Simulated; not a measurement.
NH3

The calculation's input:

```
crystal:
  periodic: [false, false, false]
  atoms:
    - {symbol: N, position_ang: [0.036102, -0.168692, 0.817750]}
    - {symbol: H, position_ang: [0.502527, 0.716766, 0.989484]}
    - {symbol: H, position_ang: [0.165330, -0.330696, -0.193195]}
    - {symbol: H, position_ang: [-0.954473, 0.033322, 0.912784]}
basis:
  gaussian: {orbitals: "def2-TZVPPD.json"}
hamiltonian: {xc: pbe0, dispersion: d4}
output: {orbitals: {seedname: orbitals}}
```

Run with:

```sh
dft run in.yaml --threads 2 --pin off --events-out ev --progress --plain --max-ram 5222MiB
```

Geometry: PBE0-D4/def2-TZVPD.

These are results of an electronic-structure code, RKS PBE0-D4/def2-TZVPPD, not measurements.

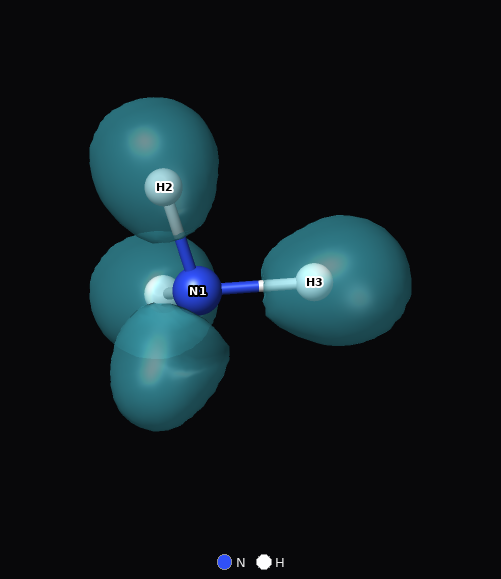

Figure 1. Isosurface of the electron localisation function at 0.9 (cyan), seen at an oblique angle. Core shells and regions of very low density are left out.

> Where are the electrons localised?

The ELF exceeds this value in three regions around hydrogen nuclei and one lobe on N, pointing away from the bonds (lone pairs).


N–H (1.02 Å): the ELF climbs to about 1 towards the hydrogen, as it does in any bond to H (an ordinary covalent bond to hydrogen).

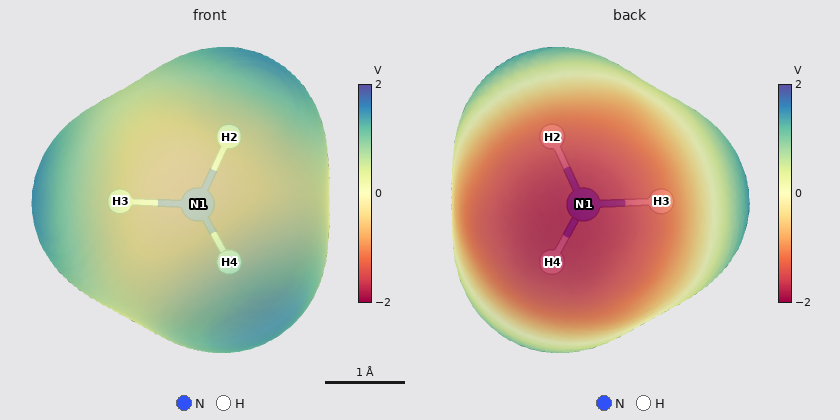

Figure 2. The electrostatic potential painted on the density surface at 0.002 e/bohr³, seen from the front and from behind; red is negative and blue positive.

> Describe the electrostatic potential map.

The most negative region (about −1.9 V) lies over N1, the most positive (about +1.5 V) over H2, H3 and H4. N1 is a likely acceptor of a hydrogen bond.

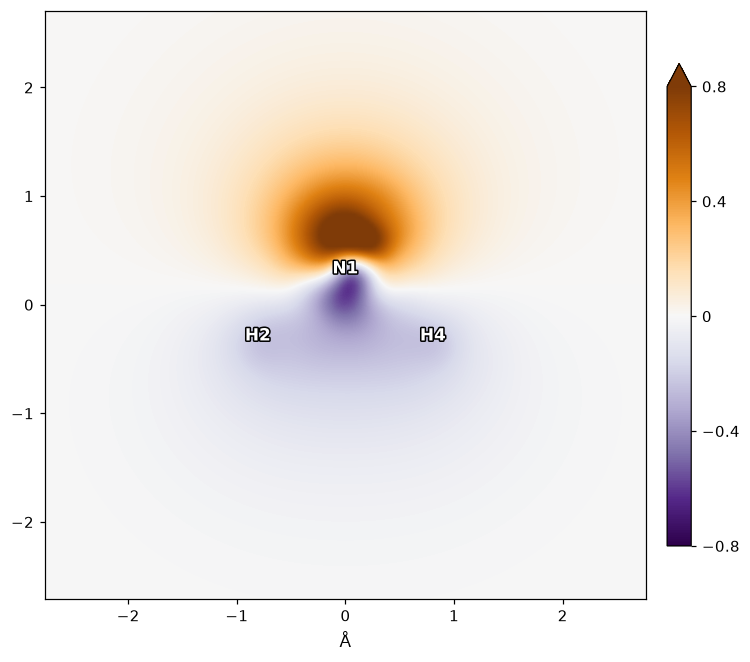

Figure 3. The HOMO on the plane of atoms H2, N1 and H4 (values in Å⁻³ᐟ²; the overall sign is arbitrary).

> Describe this orbital and give its energy.

By Hirshfeld shares it lies mainly on N1 (about 80 %), H2 (about 5 %), H3 (about 5 %) and H4 (about 5 %); largely a lone pair of N1. Its energy is −7.87 eV.

The PBE0-D4/def2-TZVPPD run behind this (4 atoms in its input) took 0.3 s (wall time) on 2 threads of Arm Neoverse V2. The host was shared, and the program was a development build.
